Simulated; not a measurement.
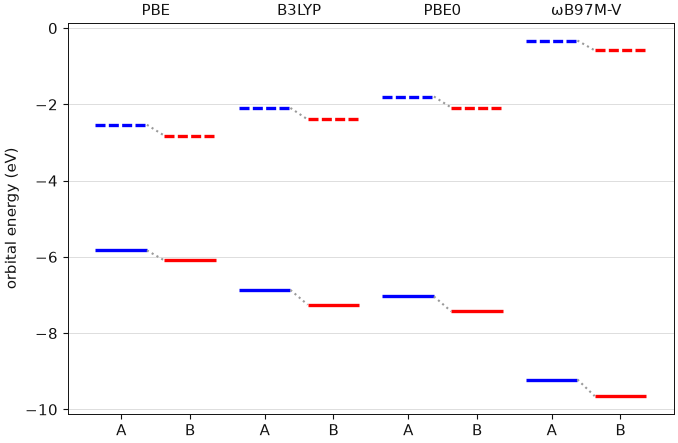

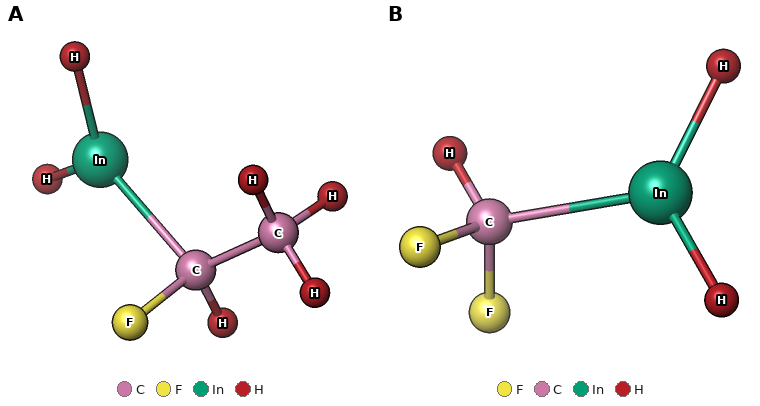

One change: A, C₂H₆FIn (SMILES C[C@@H](F)[InH2]), becomes B, CH₃F₂In (SMILES F[CH](F)[InH2]). CH₃ on C is replaced by F. HOMO (solid) and LUMO (dashed) computed in def2-TZVPP at PBE0-D4/def2-TZVP geometries, both minima by their frequencies, gas phase.

### What does the change do to HOMO and LUMO?

PBE: the HOMO falls by 0.26 eV, the LUMO falls by 0.28 eV, and the separation goes from 3.29 to 3.27 eV. B3LYP: the HOMO falls by 0.39 eV, the LUMO falls by 0.30 eV, and the separation goes from 4.77 to 4.86 eV. PBE0: the HOMO falls by 0.39 eV, the LUMO falls by 0.29 eV, and the separation goes from 5.24 to 5.35 eV. ωB97M-V: the HOMO falls by 0.43 eV, the LUMO falls by 0.26 eV, and the separation goes from 8.89 to 9.07 eV.

### Do the functionals agree on the effect?

They agree on the direction for both levels; the HOMO shift lies between −0.43 and −0.26 eV and the LUMO shift between −0.30 and −0.26 eV, while the separations themselves differ by up to 5.8 eV between functionals.

Caveats: core potentials past krypton; spin-orbit coupling is left out, and with In it can shift these values.
